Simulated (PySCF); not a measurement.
# C7H9Cl3Zr (Zr(C5H4Et)Cl3): what the fields show

The calculation's input:

```
{"job": {"kind": "uv", "xc": "B3LYP", "basis": "def2-SVPD", "ip": false, "nstates": 10}, "charge": 0, "multiplicity": 1}
Zr    -0.307052    -0.994454    -1.866673
C      0.053295     0.203532     0.285350
C      0.651761     1.577760     0.288698
C      0.820251     2.130763     1.701523
C      0.763098    -1.023927     0.378644
C     -0.169029    -2.089202     0.356604
C     -1.467460    -1.528874     0.262824
C     -1.330490    -0.121080     0.223267
H      1.628949     1.546131    -0.219377
H      0.014126     2.249460    -0.307393
H      1.482255     1.489598     2.303205
H     -0.147824     2.194142     2.220827
H      1.258112     3.139902     1.674896
H      1.846981    -1.121002     0.430600
H      0.068181    -3.152528     0.386791
H     -2.402089    -2.085554     0.204644
H     -2.143122     0.598594     0.129511
Cl     1.918111    -0.998502    -2.654774
Cl    -1.329809     0.877387    -2.873302
Cl    -1.345835    -2.877984    -2.826525
```

Command:

```sh
OMP_NUM_THREADS=1 python probes_run.py task.json out
```

Geometry: PBE0-D3(BJ)/def2-SVP; core potentials replace the inner electrons of Zr.

Level of theory: B3LYP/def2-SVPD, SCF density, gas phase, scalar-relativistic core potentials on the heavy atoms (PySCF).

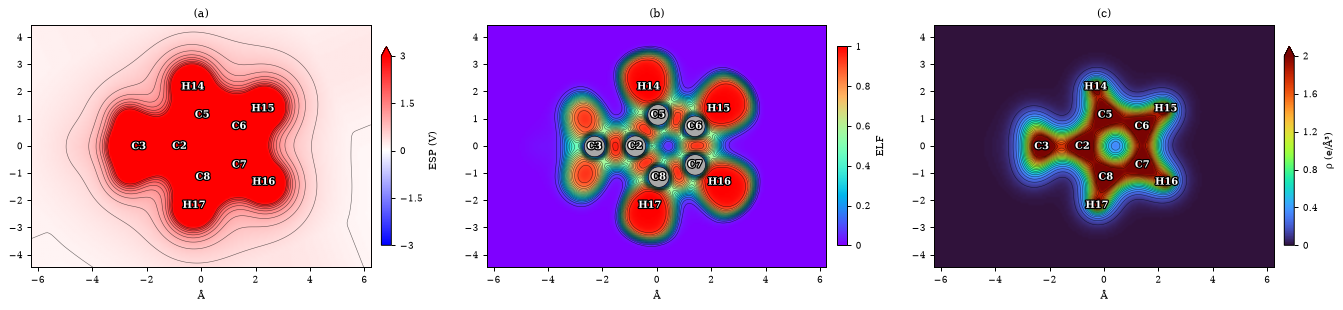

Figure 1. (a) electrostatic potential; (b) electron localisation function; (c) electron density on the plane of atoms C6, C5 and H14. Grey discs cover the atomic cores in the ELF map.

Read the bonding off the picture.

- Atoms in the plane: C and H.
- C–C (1.41 Å): the density is about 2 e/Å³ at the midpoint; the ELF peaks at about 0.95 between the atoms, as expected for a covalent bond.
- C–H (1.09 Å): ρ at the midpoint is about 2 e/Å³; the ELF climbs to about 1 towards the hydrogen, as it does in any bond to H: an ordinary covalent bond to hydrogen.
- C–C (1.50 Å): ρ is about 1.7 e/Å³ halfway; the ELF peaks at about 0.95 between the atoms; localised, covalent bonding.
- The potential has no marked negative region in this plane.

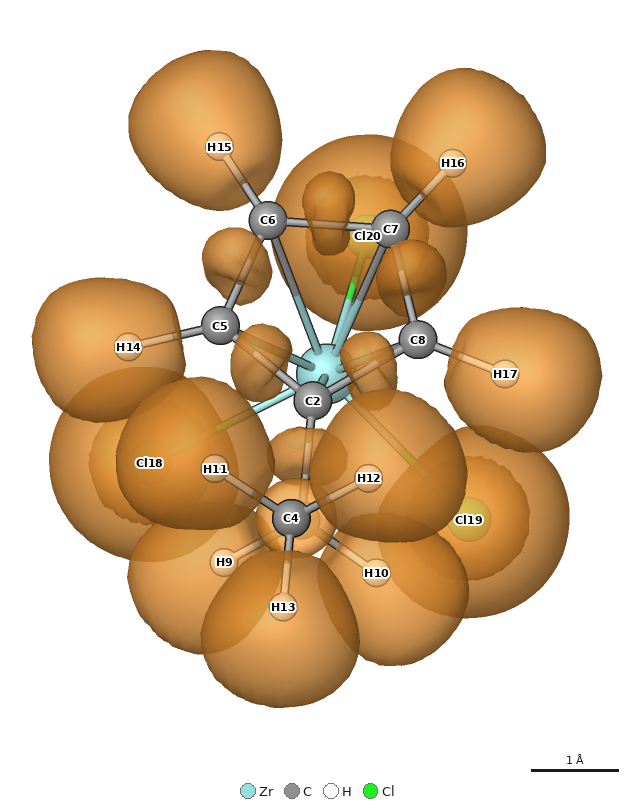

Figure 2. Isosurface of the ELF at 0.8 (orange), seen at an oblique angle. Only the valence region is drawn (cores and ρ < 0.01 e/Å³ removed).

What do the ELF domains correspond to?

The surface consists of seven regions between bonded C–C atoms (shared pairs), nine regions around hydrogen nuclei and three regions wrapped around Cl (the valence shell of each). Along the contacts the grid gives the following. Zr–Cl (2.36 Å): the ELF peaks at about 0.85 in the valence shell of Cl, 0.8 Å from its nucleus, and is about 0.30 at the midpoint.

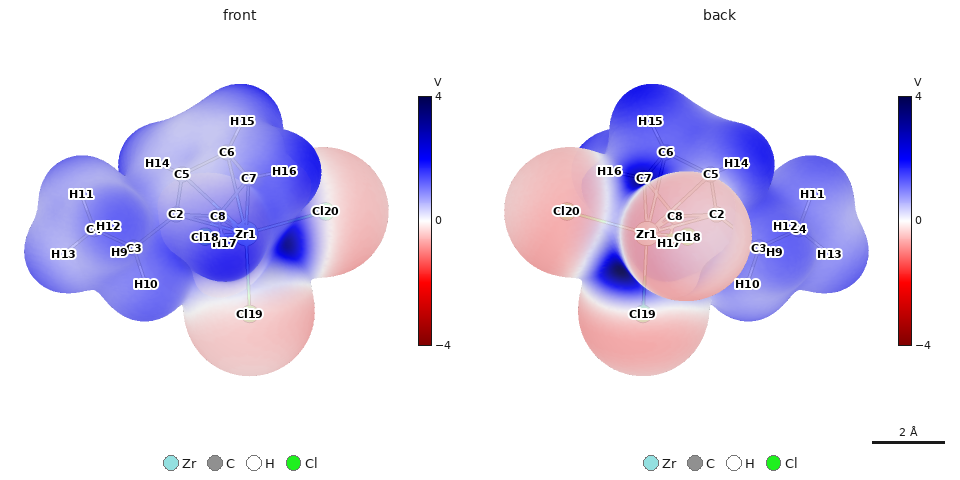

Figure 3. The molecular electrostatic potential painted on the density surface at 0.004 e/bohr³, seen from the front and from behind; red is negative and blue positive.

Where is the surface potential most negative and most positive?

The most negative region (about −0.7 V) lies over Cl18, Cl19 and Cl20, the most positive (about +3.1 V) over Zr1.

The TDDFT B3LYP/def2-SVPD run behind this (20 atoms in its input) took 2.3 min of wall time on one thread of Arm Neoverse V2, with a peak memory of 1.6 GiB. The host was shared with other jobs, which can slow a run.
